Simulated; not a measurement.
# Band gap of MoSeS (P-3m1) from density functionals to GW

Wanted: a ladder of band gaps for MoSeS (P-3m1), from density functionals to G0W0.

Method: density functionals, hybrids and G0W0, plane waves, PAW.

## Step 1: Starting point

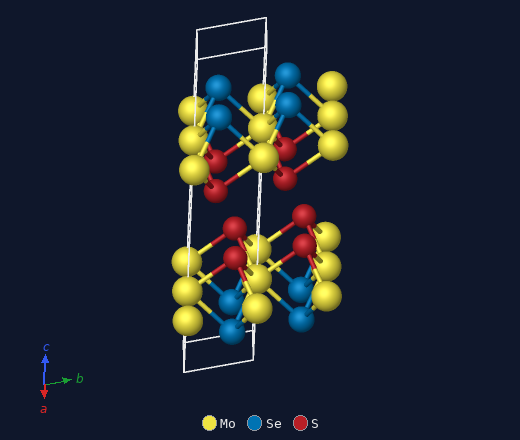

The cell as given, from a free direction (molybdenum yellow, selenium blue, sulfur red). 2×2×1 cells are drawn. Bonds to atoms that aren't drawn are left out. Some periodic images of atoms are drawn too.

The cell and positions are those that the Materials Project relaxed with its own functionals (PBE, PBE+U or r2SCAN), kept fixed.

The logs state that the PAW files were generated under PBE.

## Step 2: r2SCAN on the 12×12×2 mesh

Levels along a band path and on the mesh show where this functional puts the band edges.

This step: DFT, r2SCAN, plane waves, PAW; PAW set soft_1.

input.yaml reads:

```yaml
crystal:
  lattice:
    - [3.2525112014, 0.0, 0.0]
    - [-1.6262556007, 2.8167573265, 0.0]
    - [0.0, 0.0, 13.61727037]
  atoms:
    - { symbol: Mo, position: [0.0, 0.0, 0.25914775] }
    - { symbol: Mo, position: [0.0, 0.0, 0.74085225] }
    - { symbol: Se, position: [0.66666667, 0.33333333, 0.86488755] }
    - { symbol: Se, position: [0.33333333, 0.66666667, 0.13511245] }
    - { symbol: S, position: [0.33333333, 0.66666667, 0.3705878] }
    - { symbol: S, position: [0.66666667, 0.33333333, 0.6294122] }
kpoints:
  mp_grid: { grid: [12, 12, 2] }
  band_path:
    path:
      - [[0.0, 0.0, 0.0], [0.5, 0.0, 0.0], [0.33333333, 0.33333333, 0.0], [0.0, 0.0, 0.0], [0.0, 0.0, 0.5], [0.5, 0.0, 0.5], [0.33333333, 0.33333333, 0.5], [0.0, 0.0, 0.5]]
      - [[0.5, 0.0, 0.5], [0.5, 0.0, 0.0]]
      - [[0.33333333, 0.33333333, 0.5], [0.33333333, 0.33333333, 0.0]]
    npoints: 10
hamiltonian:
  xc: r2scan
  pseudopotentials: { kind: paw, paw: { folder: soft_1 } }
scf:
  occupations: { method: fermi_dirac, width: 0.02 }
  n_extra_bands: 6
output:
  eigenvalues: true
  forces: true
  stress: true
  write_density: true
  write_potential: true
  elf: true
  volumetric_format: npy
```

Started as:

```sh
$ dft run input.yaml --threads 4 --pin off --max-ram 138240MiB --backend cuda --events-out ev --progress --plain --runs-dir out --devices 1 --max-vram 26GiB
```

Numbers of over 12 decimals in the logs are rounded to 6 here.

What it wrote:

```text
scf.n_extra_bands = 6 over 36 filled bands (N_el = 72.0): the run solves 42 bands
GPUs: using 1 of 1 available (devices: 1).
Engine: dft, x86_64-unknown-linux-gnu
Pseudopotentials: kind: paw
Pseudopotential: Mo, paw, valence charge 14, recommended cutoff 500 eV (meta_gga), soft_1/Mo.paw
Pseudopotential: Se, paw, valence charge 16, recommended cutoff 500 eV (meta_gga), soft_1/Se.paw
Pseudopotential: S, paw, valence charge 6, recommended cutoff 500 eV (meta_gga), soft_1/S.paw
Functional definition: r2SCAN
  parameter k0 = 0.174
  parameter k1 = 0.065
  parameter a1 = 4.9479
  exchange = r2scan_x(k0 = k0, k1 = k1, a1 = a1)
  correlation = r2scan_c
device memory: the entry about to start is reckoned to put 4.5 GiB on a device that reports 35.8 GiB free (of which the cap on the GPU budget leaves the run 26.0 GiB)
GPU FFT provider: cuFFT
GPU libraries: cuBLAS 13.8.2, cuFFT 12.4.0, cuSOLVER 12.3.4
Crystal: 6 atoms, lattice volume = 124.755 Å³
Basis set: ecut = 500 eV, 3151 PW (Γ), exchange–correlation on 96×96×400 points (64 copies of the dense FFT grid, shifted against one another)
Bands: 42, of which v1, the nominal top of the filled ones, is band 36 counted from 1 (35 counted from 0)
Symmetry: 12 space group operations
Space group: P-3m1 (ITA 164), of the structure as read, at distance tolerance 5.0e-5 Å
k-points: 38 of 288
Non-local potential: Mo, projectors of the file, l = 0: 3, l = 1: 2, l = 2: 2, l = 3: 1
Non-local potential: Se, projectors of the file, l = 0: 2, l = 1: 2, l = 2: 3, l = 3: 1
Non-local potential: S, projectors of the file, l = 0: 2, l = 1: 2, l = 2: 1
PAW form: soft (Blöchl's): semilocal exchange-correlation on the pseudo side does not see the compensation charge
PAW frozen core: Mo, regenerated for the run's functional (the file was generated under x = pbe(κ = 0.804, μ = 0.219515), c = pbe(β = 0.066725))
PAW frozen core: Se, regenerated for the run's functional (the file was generated under x = pbe(κ = 0.804, μ = 0.219515), c = pbe(β = 0.066725))
PAW frozen core: S, regenerated for the run's functional (the file was generated under x = pbe(κ = 0.804, μ = 0.219515), c = pbe(β = 0.066725))
PAW one-centre angular grid: Mo, 590 points (default); XC on 160 Gauss nodes
PAW one-centre angular grid: Se, 590 points (default); XC on 160 Gauss nodes
PAW one-centre angular grid: S, 302 points (default); XC on 160 Gauss nodes
Initial density: superposition of atomic densities (chi_scale 0.1, normalization cell, long waves kept (reshape's long-wave potential 0.43 eV rms))
Initial wavefunctions: pseudopotential atomic-orbital guess
GPU buffer pool allocated for 57600 grid points (all kernels)
GPU transforms: local potential and band sums: pruned to the plane-wave sphere, on 24×24×100
Functional: x = r2scan, c = r2scan; τ floored in thin density (d = 2e-4 eV/Å³)
SCF iter   1: F=—  HF=-22709.603596 eV  |F-HF|=—  |Δ(HF+E_count)|=         —  Δρ=5.07e-2  dr2=8.80e0  dr2_τ=1.63e-1  ethr=3.10e-3  ⟨swp⟩=9.0  Hψ=6697  notcnv=0
preconditioner: auto → Resta (q_TF=auto, 2.489 Å⁻¹)  ε∞=6.9  [insulator: Δε(μ)=0.953 eV  Ē_g=8.182 eV  σ=0.020 eV  W_gap=1.00  n_scr=40 (ndim 8)  ℏωp=19.9 eV  f_vac=0.084  D(μ)=0.00/eV (n_scr^D=0)  ε∞_Penn≈6.9]
SCF iter   2: F=—  HF=-22708.463956 eV  |F-HF|=—  |Δ(HF+E_count)|=    1.14e0  Δρ=2.53e-2  dr2=1.43e0  dr2_τ=7.44e-2  ethr=3.10e-3  ⟨swp⟩=3.1  Hψ=2886  notcnv=0  defer=19
SCF iter   3: F=—  HF=-22708.274952 eV  |F-HF|=—  |Δ(HF+E_count)|=   1.89e-1  Δρ=1.15e-2  dr2=2.35e-1  dr2_τ=1.01e-2  ethr=1.99e-3  ⟨swp⟩=2.5  Hψ=2325  notcnv=0  defer=19
SCF iter   4: F=—  HF=-22708.263746 eV  |F-HF|=—  |Δ(HF+E_count)|=   1.12e-2  Δρ=3.25e-3  dr2=3.86e-2  dr2_τ=2.21e-3  ethr=3.26e-4  ⟨swp⟩=3.2  Hψ=2815  notcnv=0  defer=19
SCF iter   5: F=—  HF=-22708.262180 eV  |F-HF|=—  |Δ(HF+E_count)|=   1.57e-3  Δρ=1.86e-3  dr2=8.75e-3  dr2_τ=6.92e-4  ethr=5.35e-5  ⟨swp⟩=3.2  Hψ=2432  notcnv=0  defer=38
SCF iter   6: F=—  HF=-22708.262528 eV  |F-HF|=—  |Δ(HF+E_count)|=   3.48e-4  Δρ=5.68e-4  dr2=1.09e-3  dr2_τ=4.71e-5  ethr=1.22e-5  ⟨swp⟩=2.2  Hψ=2355  notcnv=0  defer=38
SCF iter   7: F=—  HF=-22708.262528 eV  |F-HF|=—  |Δ(HF+E_count)|=   4.48e-7  Δρ=2.56e-4  dr2=1.33e-4  dr2_τ=4.06e-6  ethr=1.52e-6  ⟨swp⟩=2.0  Hψ=2850  notcnv=0  defer=38
SCF iter   8: F=—  HF=-22708.262504 eV  |F-HF|=—  |Δ(HF+E_count)|=   2.48e-5  Δρ=7.91e-5  dr2=1.33e-5  dr2_τ=3.45e-7  ethr=1.85e-7  ⟨swp⟩=2.0  Hψ=2839  notcnv=0  defer=38
SCF iter   9: F=—  HF=-22708.262587 eV  |F-HF|=—  |Δ(HF+E_count)|=   8.34e-5  Δρ=2.11e-5  dr2=7.82e-7  dr2_τ=1.83e-8  ethr=1.84e-8  ⟨swp⟩=2.0  Hψ=2259  notcnv=0  defer=38
SCF iter  10: F=-22708.262588 eV  HF=-22708.262588 eV  |F-HF|=1.75e-8  |Δ(HF+E_count)|=   6.79e-7  Δρ=5.26e-6  dr2=2.75e-8  dr2_τ=7.65e-10  ethr=1.39e-10  ⟨swp⟩=17.6  Hψ=17768  notcnv=0
SCF 1 converged in 10 iterations: F = -22708.262588 eV  dr2 = 2.75e-8
[...]
device memory: the entry about to start is reckoned to put 6.7 GiB on a device that reports 35.7 GiB free (of which the cap on the GPU budget leaves the run 26.0 GiB)
NSCF: frozen V_eff on 93 k-points, pencils in batches of 32, up to order 188
SCF converged after 10 iterations
Free energy (F): -22708.262588 eV
Harris-Foulkes:  -22708.262588 eV  (|F-HF|=1.75e-8)
Internal energy: -22708.262588 eV  (E = F + TS)
E sigma→0 (E₀):  -22708.262588 eV
Fermi energy:    10.442469 eV
--- Per-component energies (eV) ---
  E_band       = -1159.873564
  E_kinetic    = 1275.596232
  E_local      = -11355.297633  (includes V_loc(G=0)·N_el)
  E_nonlocal   = -344.221610
  E_hartree    = 5409.392515
  E_xc         = -672.148774
  E_vxc        = -864.188008  (∫ρ·V_xc dr)
  E_paw        = -11973.498310  (= ΣΔE_a)
  E_vpaw       = -741.374605  (= ΣTr[D̂ρ^β])
  E_aug_tail   = 0.000029  (compensation charges beyond the density's cutoff)
  E_vtau       = 50.829751  (kinetic-family band-sum trace: ∫τ·v_τ [+ j·A + Jᵃ·Aᵃ] dr)
  E_ewald      = -5043.893581
  E_core_change = -4.191456  (= ΣΔE_core)
  E_smearing   = -0.000000  (= −TS)
  E_closure    = -0.000000  (closes the sum)
  Σ components = -22708.262588   (vs F -22708.262588, Δ=0.00e0)
--- Forces (eV/Å), atoms counted from 1 ---
  atom   1  Mo    -0.00000000     0.00000000    -0.04694320
  atom   2  Mo     0.00000000    -0.00000000     0.04694320
  atom   3  Se    -0.00000000     0.00000000    -0.04083203
  atom   4  Se    -0.00000000    -0.00000000     0.04083203
  atom   5  S      0.00000000    -0.00000000     0.02478788
  atom   6  S      0.00000000     0.00000000    -0.02478788
  max |Σ_I F_I| component: 6.94e-18 eV/Å
--- Stress (GPa, compression-positive) ---
       -0.088835       0.000000       0.000000
       -0.000000      -0.088835      -0.000000
        0.000000      -0.000000      -0.119374
  P = ⅓ Tr σ = -0.0990 GPa (-0.990 kbar)
--- Band table (eV; the first three rows and the last of 38) ---
  k-point 0: bands = [... 32 lower, 8.0624, 8.2135, 9.1142, 9.9081, 12.3469, 12.3469, 12.4052, 12.4052, ... 2 higher]
  k-point 1: bands = [... 32 lower, 8.0621, 8.0621, 9.4133, 9.8180, 12.3598, 12.3598, 12.3890, 12.3890, ... 2 higher]
  k-point 2: bands = [... 32 lower, 8.0555, 8.5649, 9.1133, 9.7830, 12.1931, 12.2420, 12.3070, 12.4433, ... 2 higher]
  k-point 37: bands = [... 32 lower, 7.1824, 7.1824, 9.3844, 9.3844, 11.0131, 11.0275, 12.3675, 12.3675, ... 2 higher]
```

It took 7.7 s on 1 × NVIDIA H100 80GB HBM3 (shared by 3 runs) with 4 threads of AMD EPYC 7R13 (Zen 3), shared host; peak memory 1.2 GiB.

In the SCF lines HF is the Harris–Foulkes energy and dr2 the Hartree energy of the density residual, in eV; the loop may stop once dr2 is under the threshold and the program's other checks hold. Hψ counts applications of the Hamiltonian.

This step gave:

| Item | Value |
| --- | --- |
| pressure | -0.09901 GPa |
| filled bands | 36 |
| gap | 1.104 eV |
| valence top at | Γ |
| conduction bottom at | K |
| least direct gap | 1.629 eV |

Over mesh and path the gap is 1.104 eV, from k = Γ to k = (0.333, 0.333, 0.000). The least direct gap found is 1.629 eV, at k = (0.333, 0.333, 0.500).

## Step 3: r2SCAN+SOC on the 12×12×2 mesh

This run has two-component orbitals with spin-orbit coupling.

This step: DFT, r2SCAN with spin-orbit coupling, plane waves, PAW; PAW set soft_1.

input.yaml reads:

```yaml
crystal:
  lattice:
    - [3.2525112014, 0.0, 0.0]
    - [-1.6262556007, 2.8167573265, 0.0]
    - [0.0, 0.0, 13.61727037]
  atoms:
    - { symbol: Mo, position: [0.0, 0.0, 0.25914775] }
    - { symbol: Mo, position: [0.0, 0.0, 0.74085225] }
    - { symbol: Se, position: [0.66666667, 0.33333333, 0.86488755] }
    - { symbol: Se, position: [0.33333333, 0.66666667, 0.13511245] }
    - { symbol: S, position: [0.33333333, 0.66666667, 0.3705878] }
    - { symbol: S, position: [0.66666667, 0.33333333, 0.6294122] }
kpoints:
  mp_grid: { grid: [12, 12, 2] }
  band_path:
    path:
      - [0.0, 0.0, 0.0]
      - [0.5, 0.0, 0.0]
      - [0.33333333, 0.33333333, 0.0]
      - [0.0, 0.0, 0.5]
      - [0.5, 0.0, 0.5]
      - [0.33333333, 0.33333333, 0.5]
    npoints: 1
hamiltonian:
  xc: r2scan
  pseudopotentials: { kind: paw_fr, paw: { folder: soft_1 } }
scf:
  occupations: { method: fermi_dirac, width: 0.02 }
  n_extra_bands: 12
magnetization:
  noncollinear: true
  spin_orbit: true
output:
  eigenvalues: true
  forces: true
  stress: true
```

What it wrote:

```text
[...]
GPUs: using 1 of 1 available (devices: 1).
[...]
non-collinear run that drives no moment, with spin-orbit: no starting moment large enough to seed its density (crystal.atoms[].spin), no starting occupations that ask for one, no magnetisation constraint and no magnetic field, so the semilocal B_xc is pinned to zero
[...]
GPU FFT provider: cuFFT
GPU libraries: cuBLAS 13.8.2, cuFFT 12.4.0, cuSOLVER 12.3.4
Crystal: 6 atoms, lattice volume = 124.755 Å³
Basis set: ecut = 500 eV, 3151 PW (Γ), exchange–correlation on 96×96×400 points (64 copies of the dense FFT grid, shifted against one another)
Bands: 84, of which v1, the nominal top of the filled ones, is band 72 counted from 1 (71 counted from 0)
Symmetry: 12 space group operations + 12 with time reversal
[...]
k-points: 38 of 288
[...]
atom   2  Mo     0.00000000    -0.00000000     0.04336031
  atom   3  Se     0.00000000     0.00000000    -0.03641658
  atom   4  Se     0.00000000    -0.00000000     0.03641658
  atom   5  S     -0.00000000    -0.00000000     0.02552600
  atom   6  S     -0.00000000     0.00000000    -0.02552600
  max |Σ_I F_I| component: 8.10e-18 eV/Å
--- Stress (GPa, compression-positive) ---
       -0.074228      -0.000000       0.000000
       -0.000000      -0.074228      -0.000000
       -0.000000      -0.000000      -0.098880
  P = ⅓ Tr σ = -0.0824 GPa (-0.824 kbar)
--- Band table (eV; the first three rows and the last of 38) ---
  k-point 0: bands = [... 68 lower, 9.1225, 9.1225, 9.9146, 9.9146, 12.2814, 12.2814, 12.3403, 12.3403, ... 8 higher]
  k-point 1: bands = [... 68 lower, 9.4236, 9.4236, 9.8225, 9.8225, 12.3029, 12.3029, 12.3143, 12.3143, ... 8 higher]
  k-point 2: bands = [... 68 lower, 9.1204, 9.1204, 9.7885, 9.7885, 12.1651, 12.1651, 12.2277, 12.2277, ... 8 higher]
  k-point 37: bands = [... 68 lower, 9.3017, 9.3017, 9.4736, 9.4736, 11.0104, 11.0104, 11.0302, 11.0302, ... 8 higher]
[key lines of the parts left out:]
SCF converged after 11 iterations
Magnetization: |M| = 0.0000 μB,  M = (+0.0000, +0.0000, +0.0000) μB
Free energy (F): -22689.627648 eV
Fermi energy:    10.445151 eV
```

The job ended after 13 s (1 × NVIDIA H100 80GB HBM3 (shared by 3 runs) with 4 threads; peak memory 1.3 GiB; 31 s of CPU time).

This step gave:

- pressure: -0.08245 GPa
- gap: 1.094 eV
- valence top at: Γ
- conduction bottom at: K
- least direct gap: 1.537 eV

Over mesh and listed points the gap is 1.094 eV, from k = Γ to k = (0.333, 0.333, 0.000). The least direct gap found is 1.537 eV, at k = (0.333, 0.333, 0.500). r2SCAN+SOC against r2SCAN: 1.094 − 1.104 = −0.010 eV, with the same mesh, set of files (read in its fully relativistic form for the spin-orbit run) and cutoff, and both edges at the same k points. The spin-orbit run sees mesh and listed points alone, so its gap is an upper bound: the coupling can move an edge off these points, and the change over the zone, its sign included where it is small, is not known.

## Step 4: HSE06 on the 6×6×2 mesh

HSE06 mixes in a quarter of exact exchange at short range.

This step: DFT, HSE06, plane waves, PAW; PAW set soft_1.

input.yaml, as its differences from that of step 3:

```diff
@@ -13,3 +13,3 @@
 kpoints:
-  mp_grid: { grid: [12, 12, 2] }
+  mp_grid: { grid: [6, 6, 2] }
   band_path:
@@ -24,13 +24,8 @@
 hamiltonian:
-  xc: r2scan
-  pseudopotentials: { kind: paw_fr, paw: { folder: soft_1 } }
+  xc: hse06
+  pseudopotentials: { kind: paw, paw: { folder: soft_1 } }
 scf:
-  occupations: { method: fermi_dirac, width: 0.02 }
-  n_extra_bands: 12
-magnetization:
-  noncollinear: true
-  spin_orbit: true
+  occupations: { method: fixed }
+  n_extra_bands: 6
 output:
   eigenvalues: true
-  forces: true
-  stress: true
```

What it wrote:

```text
[...]
GPUs: using 1 of 1 available (devices: 1).
[...]
davidson cushion auto → on  (no smearing: the cushion is to keep the highest requested band from converging to the state above it; pin scf.eigensolver.cushion to override)
[...]
GPU FFT provider: cuFFT
GPU libraries: cuBLAS 13.8.2, cuFFT 12.4.0, cuSOLVER 12.3.4
Crystal: 6 atoms, lattice volume = 124.755 Å³
Basis set: ecut = 420 eV, 2481 PW (Γ)
[...]
Fermi energy:    9.654080 eV
[...]
--- Band table (eV; the first three rows and the last of 14) ---
  k-point 0: bands = [... 32 lower, 7.7781, 7.8517, 8.8203, 9.6541, 12.6736, 12.6736, 12.7377, 12.7377, ... 2 higher]
  k-point 1: bands = [... 32 lower, 7.7775, 7.7775, 9.1443, 9.5517, 12.6875, 12.6875, 12.7200, 12.7200, ... 2 higher]
  k-point 2: bands = [... 32 lower, 7.5806, 8.2570, 8.6808, 9.0900, 11.7991, 12.2635, 12.3529, 12.4643, ... 2 higher]
  k-point 13: bands = [... 32 lower, 6.7372, 6.7372, 9.1859, 9.1859, 11.1626, 11.1769, 12.6826, 12.6826, ... 2 higher]
[key lines of the parts left out:]
Free energy (F): -22666.985841 eV
```

Elapsed: 24 s, on 1 × NVIDIA H100 80GB HBM3 (shared by 3 runs) with 4 threads; peak memory 1.4 GiB; 48 s of CPU time.

This step gave:

```
gap                     : 1.507 eV
valence top at          : Γ
conduction bottom at    : K
least direct gap        : 1.977 eV
exact-exchange fraction : 0.25
```

Over mesh and listed points the gap is 1.507 eV, from k = Γ to k = (0.333, 0.333, 0.000). The least direct gap found is 1.977 eV, at k = (0.333, 0.333, 0.500). HSE06 against r2SCAN: 1.507 − 1.104 = +0.403 eV. The runs also differ in mesh (12×12×2 and 6×6×2) and plane-wave cutoff (500 eV and 420 eV), so how much of this comes from the functional alone is not known. The program's warnings for this run: metallic iterate.

## Step 5: HSE06+SOC on the 6×6×2 mesh

This step: DFT, HSE06 with spin-orbit coupling, plane waves, PAW; PAW set soft_1.

input.yaml, as its differences from that of step 4:

```diff
@@ -25,6 +25,9 @@
   xc: hse06
-  pseudopotentials: { kind: paw, paw: { folder: soft_1 } }
+  pseudopotentials: { kind: paw_fr, paw: { folder: soft_1 } }
 scf:
   occupations: { method: fixed }
-  n_extra_bands: 6
+  n_extra_bands: 12
+magnetization:
+  noncollinear: true
+  spin_orbit: true
 output:
```

What it wrote:

```text
[...]
GPUs: using 1 of 1 available (devices: 1).
[...]
GPU FFT provider: cuFFT
GPU libraries: cuBLAS 13.8.2, cuFFT 12.4.0, cuSOLVER 12.3.4
Crystal: 6 atoms, lattice volume = 124.755 Å³
Basis set: ecut = 420 eV, 2481 PW (Γ)
Bands: 84, of which v1, the nominal top of the filled ones, is band 72 counted from 1 (71 counted from 0)
Symmetry: 12 space group operations + 12 with time reversal
[...]
--- Band table (eV; the first three rows and the last of 14) ---
  k-point 0: bands = [... 68 lower, 8.8332, 8.8332, 9.6637, 9.6637, 12.5984, 12.5984, 12.6632, 12.6632, ... 8 higher]
  k-point 1: bands = [... 68 lower, 9.1596, 9.1596, 9.5586, 9.5586, 12.6221, 12.6221, 12.6344, 12.6344, ... 8 higher]
  k-point 2: bands = [... 68 lower, 8.6881, 8.6881, 9.0957, 9.0957, 11.8003, 11.8003, 12.2565, 12.2565, ... 8 higher]
  k-point 13: bands = [... 68 lower, 9.0792, 9.0792, 9.3027, 9.3027, 11.1518, 11.1518, 11.1872, 11.1872, ... 8 higher]
[key lines of the parts left out:]
Magnetization: |M| = 0.0000 μB,  M = (+0.0000, +0.0000, +0.0000) μB
Free energy (F): -22663.298726 eV
Fermi energy:    9.663729 eV
```

It took 71 s on 1 × NVIDIA H100 80GB HBM3 (shared by 3 runs) with 4 threads; peak memory 2.7 GiB; 3.4 min of CPU time.

Numbers from this step:

```
gap                     : 1.487 eV
valence top at          : Γ
conduction bottom at    : K
least direct gap        : 1.849 eV
exact-exchange fraction : 0.25
```

Over mesh and listed points the gap is 1.487 eV, from k = Γ to k = (0.333, 0.333, 0.000). The least direct gap found is 1.849 eV, at k = (0.333, 0.333, 0.500). HSE06+SOC against HSE06: 1.487 − 1.507 = −0.020 eV, with the same mesh, set of files (read in its fully relativistic form for the spin-orbit run) and cutoff, and both edges at the same k points. The spin-orbit run sees mesh and listed points alone, so its gap is an upper bound: the coupling can move an edge off these points, and the change over the zone, its sign included where it is small, is not known. The program's warnings for this run: metallic iterate.

(Part 1 of 2 ends here.)

[Paths, hosts, dates, memory and timing lines, banners, echoed tables and standing remarks are left out of the program output.]

[Logs are printed without paths, hosts, clocks, repeated set-up lines and the standing remarks that a program may print on its own settings, such as how far it seeks lower states.]

[Runs of the session that timed out or met a known fault of the program may be left out.]

[Cells called generated may have been cut or substituted from an entry of the Crystallography Open Database or the Materials Project.]

[Hosts, paths, dates, database ids (printed as entryN), source tags and the programs' standing remarks are cut or masked in the printed files.]

[Where an RPA ε∞ is given, it is that of the G0W0 mesh and is not shown converged in it. Names of k-points follow the symmetry that the program found, which can be lower than the space group named. Band edges on a path are those of the sampled points; other points can move an edge, and change direct to indirect where valleys lie close.]

[Hybrid gaps are those of their k-mesh and are not shown converged in it.]
